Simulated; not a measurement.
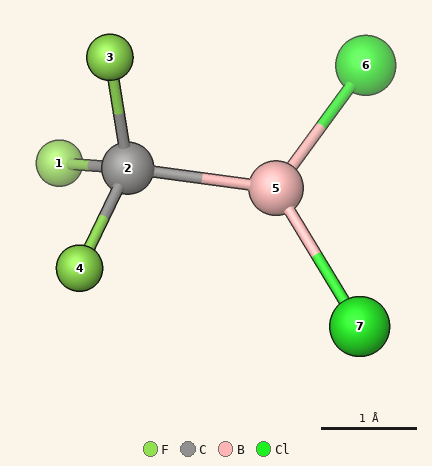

Starting structure of BCCl₂F₃ (coarse preliminary run). A ball-and-stick model, seen at a tilt.

The start comes from a force field.

Method: RKS PBE-D4/def2-SVP.

The input:
```yaml
crystal:
  periodic: [false, false, false]
  atoms:
    - {symbol: F, position_ang: [-0.574000, -1.378500, 1.014300]}
    - {symbol: C, position_ang: [0.328500, -0.528800, 0.413800]}
    - {symbol: F, position_ang: [1.042100, 0.097600, 1.386200]}
    - {symbol: F, position_ang: [1.243200, -1.292300, -0.367700]}
    - {symbol: B, position_ang: [-0.384000, 0.568500, -0.498000]}
    - {symbol: Cl, position_ang: [-1.566700, 1.777100, 0.294800]}
    - {symbol: Cl, position_ang: [-0.027800, 0.688400, -2.289200]}
basis:
  gaussian: {orbitals: def2-SVP}
hamiltonian: {xc: pbe, dispersion: d4}
relax: {f_tol: 0.03, max_steps: 200}
```

Launched with:
```bash
dft run in.yaml --threads 4 --pin off --events-out ev --progress --plain --max-ram 10444MiB
```

Q: Where does the relaxation end?

A: Cl6 moves most after the best rigid fit: 0.11 Å. Largest moves by element: Cl 0.11 Å, F 0.07 Å, B 0.04 Å, C 0.04 Å. Among the contacts that change: B5–Cl6 1.868 → 1.742 Å, B5–Cl7 1.830 → 1.739 Å, C2–F4 1.425 → 1.350 Å, C2–B5 1.595 → 1.617 Å. Bond angles that change, for instance: F4–C2–B5 110.0° → 113.6°, F1–C2–B5 112.4° → 110.0°. The energy falls by 37.2 kJ/mol in 4 geometry steps. The largest force component goes from 2 to 0.025 eV/Å.

Step by step:

```
step  E − E(0), kJ/mol  largest force component, eV/Å
   0              0.00                         1.9752
   1            -28.56                         1.0682
   2            -35.10                         0.7216
   3            -37.21                         0.0779
   4            -37.24                         0.0249
```

The structure at the end:

```xyz
7

F    -0.5725   -1.3326    0.9625
C     0.3485   -0.5137    0.3893
F     1.0489    0.0858    1.3875
F     1.2094   -1.2897   -0.3027
B    -0.3910    0.6013   -0.5191
Cl   -1.5075    1.6852    0.2634
Cl   -0.0745    0.6957   -2.2268
```

The end point in the same view:

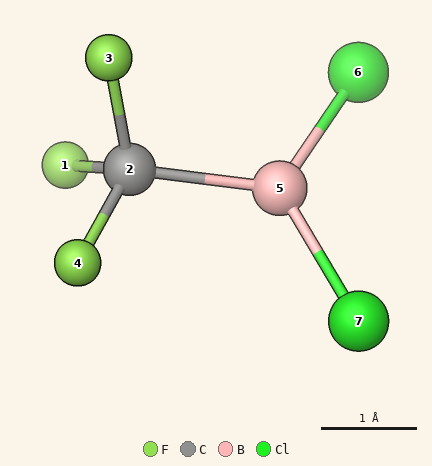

Time and hardware: a run of the calculation behind this (7 atoms in its input) took 7 s (wall time) on 4 threads of Arm Neoverse V1. The host was shared, so the time is rough. The program was a development build.
